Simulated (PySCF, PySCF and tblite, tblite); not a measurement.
# C7H9NOS: conformers and averaged spectra

Aim: find the conformers of C7H9NOS (`C=C/C(C#N)=C(/C)[S@@](C)=O`), weigh them, and average their properties.

Programs: PySCF 2.14.0 with density-fitted response routines of our own, and tblite 0.8.0. All values are computed, except where a source is named. Atoms count from 0 throughout.

## 1. The molecule as given

19 atoms, charge 0, multiplicity 1; geometry from: MMFF94s geometry.

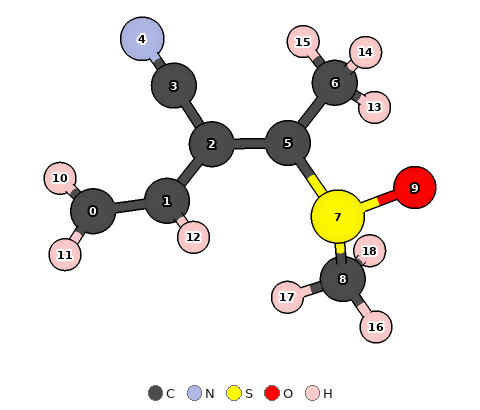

The starting geometry (carbon dark grey, nitrogen light blue, sulfur yellow, oxygen red, hydrogen pink), atoms numbered.

## 2. GFN2-xTB relaxation, conformer 1

What the job is given:

```
{"job": {"xc": "GFN2-xTB", "basis": "xTB", "kind": "relax"}, "charge": 0, "multiplicity": 1}
C      2.820100    -1.236200    -0.423300
C      1.653700    -0.591600    -0.687700
C      0.943200     0.289600     0.242800
C      1.648300     0.743400     1.397400
N      2.222300     1.081700     2.360600
C     -0.338200     0.742000     0.038900
C     -1.057100     1.708100     0.955700
S     -1.263300     0.182300    -1.409800
C     -1.962500    -1.318100    -0.654000
O     -2.398800     1.154200    -1.572600
H      3.336700    -1.163800     0.522700
H      3.266000    -1.865700    -1.179600
H      1.236400    -0.751800    -1.659900
H     -2.009500     1.274900     1.275700
H     -1.262900     2.652600     0.435000
H     -0.507700     1.956100     1.880500
H     -2.644100    -1.777800    -1.371200
H     -1.166900    -2.021200    -0.411900
H     -2.525400    -1.049300     0.253200
```

Command:

```bash
OMP_NUM_THREADS=1 python ens_run.py task.json out
```

This one command runs the whole study; its stages follow in the order run.

What it wrote:

```text
step      E/eV     max force
  0    -807.92058    2.923
  1    -807.85425    8.759
  2    -808.04341    2.074
  3    -808.07234    1.362
  4    -808.10258    0.281
  5    -808.11030    0.258
  6    -808.12222    0.418
  7    -808.13067    0.274
  8    -808.13597    0.153
  9    -808.14011    0.177
 10    -808.14383    0.206
 11    -808.14676    0.161
 12    -808.14869    0.103
 13    -808.14977    0.084
 14    -808.15040    0.071
 15    -808.15082    0.052
 16    -808.15118    0.049
 17    -808.15159    0.066
 18    -808.15209    0.075
 19    -808.15265    0.065
 20    -808.15319    0.065
 21    -808.15368    0.050
 22    -808.15410    0.053
 23    -808.15446    0.054
 24    -808.15478    0.040
 25    -808.15511    0.041
 26    -808.15547    0.066
 27    -808.15587    0.072
 28    -808.15623    0.052
 29    -808.15650    0.034
 30    -808.15650    0.034
 31    -808.15661    0.031
 32    -808.15676    0.121
 33    -808.15678    0.139
 34    -808.15690    0.036
 35    -808.15696    0.024
 36    -808.15709    0.068
 37    -808.15719    0.055
 38    -808.15729    0.022
 39    -808.15741    0.043
 40    -808.15754    0.062
 41    -808.15766    0.049
 42    -808.15775    0.024
 43    -808.15784    0.023
 44    -808.15792    0.043
 45    -808.15802    0.042
 46    -808.15812    0.029
 47    -808.15826    0.033
 48    -808.15841    0.050
 49    -808.15855    0.045
 50    -808.15865    0.029
 51    -808.15874    0.030
 52    -808.15882    0.041
 53    -808.15891    0.041
 54    -808.15898    0.026
 55    -808.15905    0.019
 56    -808.15914    0.038
 57    -808.15924    0.052
 58    -808.15935    0.041
 59    -808.15944    0.024
 60    -808.15951    0.022
 61    -808.15956    0.033
 62    -808.15961    0.030
 63    -808.15966    0.021
 64    -808.15970    0.020
 65    -808.15974    0.020
 66    -808.15977    0.019
 67    -808.15979    0.012
 68    -808.15981    0.014
 69    -808.15983    0.019
 70    -808.15984    0.014
 71    -808.15986    0.012
 72    -808.15987    0.010
 73    -808.15989    0.017
 74    -808.15990    0.016
 75    -808.15991    0.009
 76    -808.15992    0.010
 77    -808.15993    0.014
 78    -808.15994    0.015
 79    -808.15996    0.011
 80    -808.15997    0.007
 81    -808.15998    0.009
 82    -808.15999    0.014
 83    -808.16001    0.015
 84    -808.16003    0.014
 85    -808.16006    0.012
 86    -808.16008    0.010
 87    -808.16009    0.011
 88    -808.16012    0.012
 89    -808.16014    0.011
 90    -808.16017    0.012
 91    -808.16020    0.016
 92    -808.16024    0.023
 93    -808.16032    0.031
 94    -808.16047    0.043
 95    -808.16071    0.053
 96    -808.16102    0.048
 97    -808.16123    0.077
 98    -808.16080    0.080
 99    -808.16164    0.044
100    -808.16175    0.099
101    -808.16207    0.053
102    -808.16241    0.042
103    -808.16273    0.084
104    -808.16298    0.104
105    -808.16343    0.078
106    -808.16372    0.066
107    -808.16433    0.060
108    -808.16487    0.077
109    -808.16551    0.055
110    -808.16626    0.112
111    -808.16775    0.174
112    -808.16612    0.286
113    -808.16908    0.059
114    -808.16953    0.044
115    -808.17051    0.099
116    -808.17104    0.052
117    -808.17169    0.035
118    -808.17198    0.035
119    -808.17212    0.036
120    -808.17231    0.032
121    -808.17254    0.027
122    -808.17269    0.031
123    -808.17280    0.020
124    -808.17287    0.020
125    -808.17291    0.013
126    -808.17294    0.011
127    -808.17296    0.013
128    -808.17299    0.012
129    -808.17302    0.012
130    -808.17305    0.010
131    -808.17307    0.011
132    -808.17309    0.013
133    -808.17313    0.013
134    -808.17318    0.016
135    -808.17322    0.016
136    -808.17327    0.016
137    -808.17333    0.017
138    -808.17342    0.019
139    -808.17354    0.025
140    -808.17364    0.026
141    -808.17373    0.019
142    -808.17379    0.013
143    -808.17384    0.015
144    -808.17389    0.016
145    -808.17393    0.020
146    -808.17397    0.014
147    -808.17401    0.008
148    -808.17404    0.010
149    -808.17408    0.009
150    -808.17409    0.010
151    -808.17411    0.011
152    -808.17413    0.009
153    -808.17415    0.009
154    -808.17417    0.011
155    -808.17419    0.010
156    -808.17420    0.007
157    -808.17422    0.006
158    -808.17423    0.007
159    -808.17424    0.007
160    -808.17425    0.007
161    -808.17426    0.008
162    -808.17427    0.014
163    -808.17428    0.030
164    -808.17429    0.008
165    -808.17430    0.016
166    -808.17431    0.022
167    -808.17432    0.017
168    -808.17433    0.008
169    -808.17435    0.009
170    -808.17437    0.022
171    -808.17439    0.024
172    -808.17441    0.016
173    -808.17442    0.009
174    -808.17444    0.015
175    -808.17445    0.019
176    -808.17446    0.013
177    -808.17447    0.006
178    -808.17448    0.010
179    -808.17449    0.018
180    -808.17450    0.018
181    -808.17451    0.012
182    -808.17452    0.006
183    -808.17452    0.007
184    -808.17453    0.012
185    -808.17454    0.008
186    -808.17454    0.009
187    -808.17455    0.009
188    -808.17456    0.014
189    -808.17457    0.016
190    -808.17458    0.009
191    -808.17459    0.006
192    -808.17460    0.007
193    -808.17460    0.009
194    -808.17460    0.008
195    -808.17461    0.004
```

Run time: 1.5 s. Hardware: 1 thread of Arm Neoverse V1, shared host.

Relaxing gained 0.254 eV and moved the atoms by 0.34 Å on average (rms).

**GFN2-xTB relaxation, conformer 2**

What the job is given:

```
{"job": {"xc": "GFN2-xTB", "basis": "xTB", "kind": "relax"}, "charge": 0, "multiplicity": 1}
C     -2.021000    -1.838100     0.168300
C     -1.482900    -1.038700    -0.770200
C     -0.973300     0.304500    -0.515800
C     -1.653900     1.327700    -1.292500
N     -2.187400     2.131200    -1.910800
C      0.033000     0.641000     0.306500
C      0.511000     2.058500     0.558800
S      0.937200    -0.674800     1.190300
C      2.127000    -1.053200    -0.128500
O      1.684400     0.004700     2.288800
H     -2.140300    -1.530600     1.204700
H     -2.413400    -2.821000    -0.094600
H     -1.451700    -1.385000    -1.784600
H     -0.015800     2.808800    -0.027000
H      1.570800     2.156400     0.320800
H      0.371300     2.314100     1.630600
H      1.601500    -1.452900    -0.995900
H      2.667100    -0.150900    -0.407400
H      2.826700    -1.792600     0.251100
```

What it wrote:

```text
step      E/eV     max force
  0    -807.86022    1.831
  1    -807.94601    1.640
  2    -807.96052    2.415
  3    -807.97983    1.062
  4    -807.99065    0.276
  5    -807.99513    0.180
  6    -808.00074    0.227
  7    -808.00397    0.133
  8    -808.00593    0.105
  9    -808.00792    0.142
 10    -808.00978    0.164
 11    -808.01168    0.174
 12    -808.01333    0.137
 13    -808.01466    0.093
 14    -808.01589    0.086
 15    -808.01734    0.095
 16    -808.01914    0.124
 17    -808.02114    0.125
 18    -808.02304    0.106
 19    -808.02468    0.122
 20    -808.02617    0.097
 21    -808.02744    0.109
 22    -808.02837    0.094
 23    -808.02907    0.061
 24    -808.02972    0.065
 25    -808.03046    0.071
 26    -808.03134    0.085
 27    -808.03235    0.080
 28    -808.03356    0.087
 29    -808.03509    0.106
 30    -808.03692    0.130
 31    -808.03881    0.121
 32    -808.04045    0.088
 33    -808.04163    0.081
 34    -808.04242    0.088
 35    -808.04301    0.078
 36    -808.04356    0.069
 37    -808.04422    0.067
 38    -808.04500    0.090
 39    -808.04573    0.094
 40    -808.04628    0.075
 41    -808.04668    0.059
 42    -808.04703    0.064
 43    -808.04739    0.076
 44    -808.04782    0.079
 45    -808.04835    0.072
 46    -808.04899    0.069
 47    -808.04962    0.060
 48    -808.05011    0.056
 49    -808.05053    0.058
 50    -808.05097    0.074
 51    -808.05149    0.089
 52    -808.05207    0.063
 53    -808.05257    0.050
 54    -808.05287    0.046
 55    -808.05335    0.060
 56    -808.05382    0.059
 57    -808.05422    0.055
 58    -808.05450    0.042
 59    -808.05471    0.029
 60    -808.05471    0.029
 61    -808.05479    0.026
 62    -808.05491    0.180
 63    -808.05505    0.096
 64    -808.05514    0.034
 65    -808.05521    0.027
 66    -808.05531    0.049
 67    -808.05538    0.032
 68    -808.05547    0.019
 69    -808.05558    0.033
 70    -808.05569    0.044
 71    -808.05579    0.035
 72    -808.05589    0.019
 73    -808.05600    0.026
 74    -808.05611    0.035
 75    -808.05622    0.032
 76    -808.05633    0.031
 77    -808.05646    0.030
 78    -808.05660    0.037
 79    -808.05675    0.035
 80    -808.05691    0.030
 81    -808.05710    0.036
 82    -808.05731    0.048
 83    -808.05752    0.046
 84    -808.05768    0.028
 85    -808.05778    0.024
 86    -808.05787    0.031
 87    -808.05800    0.045
 88    -808.05818    0.053
 89    -808.05838    0.045
 90    -808.05856    0.028
 91    -808.05870    0.025
 92    -808.05882    0.032
 93    -808.05892    0.030
 94    -808.05898    0.017
 95    -808.05903    0.017
 96    -808.05908    0.023
 97    -808.05913    0.024
 98    -808.05918    0.018
 99    -808.05923    0.016
100    -808.05927    0.021
101    -808.05934    0.028
102    -808.05942    0.028
103    -808.05950    0.022
104    -808.05956    0.024
105    -808.05963    0.023
106    -808.05971    0.029
107    -808.05982    0.033
108    -808.05990    0.025
109    -808.05995    0.018
110    -808.05999    0.021
111    -808.06005    0.026
112    -808.06011    0.020
113    -808.06018    0.017
114    -808.06023    0.019
115    -808.06030    0.029
116    -808.06041    0.040
117    -808.06057    0.040
118    -808.06072    0.035
119    -808.06084    0.021
120    -808.06093    0.019
121    -808.06100    0.018
122    -808.06107    0.017
123    -808.06114    0.017
124    -808.06119    0.020
125    -808.06126    0.028
126    -808.06135    0.025
127    -808.06148    0.048
128    -808.06150    0.128
129    -808.06160    0.027
130    -808.06165    0.033
131    -808.06170    0.045
132    -808.06173    0.025
133    -808.06175    0.007
134    -808.06176    0.010
135    -808.06177    0.013
136    -808.06177    0.010
137    -808.06178    0.006
138    -808.06179    0.008
139    -808.06179    0.008
140    -808.06180    0.008
141    -808.06180    0.006
142    -808.06181    0.009
143    -808.06183    0.013
144    -808.06184    0.015
145    -808.06187    0.017
146    -808.06191    0.016
147    -808.06196    0.020
148    -808.06202    0.025
149    -808.06207    0.023
150    -808.06211    0.017
151    -808.06217    0.017
152    -808.06223    0.022
153    -808.06228    0.022
154    -808.06234    0.021
155    -808.06241    0.020
156    -808.06252    0.029
157    -808.06268    0.049
158    -808.06267    0.075
159    -808.06301    0.034
160    -808.06321    0.024
161    -808.06358    0.060
162    -808.06379    0.041
163    -808.06415    0.039
164    -808.06446    0.042
165    -808.06466    0.048
166    -808.06480    0.059
167    -808.06498    0.026
168    -808.06513    0.024
169    -808.06536    0.026
170    -808.06556    0.027
171    -808.06568    0.031
172    -808.06579    0.029
173    -808.06595    0.033
174    -808.06615    0.048
175    -808.06638    0.057
176    -808.06658    0.048
177    -808.06678    0.033
178    -808.06691    0.031
179    -808.06714    0.033
180    -808.06726    0.031
181    -808.06737    0.029
182    -808.06744    0.017
183    -808.06747    0.038
184    -808.06753    0.013
185    -808.06756    0.012
186    -808.06763    0.015
187    -808.06766    0.021
188    -808.06772    0.019
189    -808.06775    0.013
190    -808.06779    0.012
191    -808.06782    0.013
192    -808.06785    0.034
193    -808.06788    0.011
194    -808.06792    0.014
195    -808.06796    0.023
196    -808.06801    0.023
197    -808.06808    0.024
198    -808.06814    0.023
199    -808.06818    0.018
200    -808.06823    0.015
201    -808.06828    0.012
202    -808.06833    0.011
203    -808.06836    0.011
204    -808.06838    0.009
205    -808.06841    0.009
206    -808.06844    0.012
207    -808.06848    0.012
208    -808.06853    0.013
209    -808.06859    0.011
210    -808.06865    0.014
211    -808.06871    0.028
212    -808.06876    0.020
213    -808.06885    0.018
214    -808.06909    0.018
215    -808.06920    0.035
216    -808.06931    0.054
217    -808.06946    0.019
218    -808.06956    0.017
219    -808.06967    0.025
220    -808.06972    0.017
221    -808.06977    0.014
222    -808.06981    0.009
223    -808.06984    0.011
224    -808.06987    0.015
225    -808.06990    0.010
226    -808.06992    0.010
227    -808.06995    0.010
228    -808.06996    0.010
229    -808.06998    0.009
230    -808.07000    0.008
231    -808.07002    0.009
232    -808.07004    0.011
233    -808.07006    0.010
234    -808.07008    0.011
235    -808.07011    0.013
236    -808.07014    0.014
237    -808.07017    0.012
238    -808.07020    0.011
239    -808.07025    0.012
240    -808.07029    0.016
241    -808.07034    0.016
242    -808.07038    0.011
243    -808.07040    0.010
244    -808.07042    0.018
245    -808.07044    0.017
246    -808.07046    0.010
247    -808.07047    0.008
248    -808.07048    0.008
249    -808.07048    0.008
250    -808.07049    0.007
251    -808.07049    0.006
252    -808.07049    0.007
253    -808.07050    0.007
254    -808.07050    0.007
255    -808.07051    0.007
256    -808.07052    0.007
257    -808.07053    0.013
258    -808.07054    0.027
259    -808.07055    0.009
260    -808.07057    0.016
261    -808.07059    0.020
262    -808.07061    0.015
263    -808.07063    0.012
264    -808.07065    0.018
265    -808.07066    0.017
266    -808.07068    0.008
267    -808.07069    0.007
268    -808.07071    0.013
269    -808.07072    0.009
270    -808.07073    0.014
271    -808.07074    0.006
272    -808.07075    0.004
273    -808.07075    0.004
274    -808.07075    0.005
275    -808.07076    0.006
276    -808.07076    0.005
277    -808.07076    0.004
```

Wall time 2.2 s (1 thread of Arm Neoverse V1, shared host).

Gain 0.211 eV; displacement 0.51 Å root mean square.

[end of part 1 of 4]
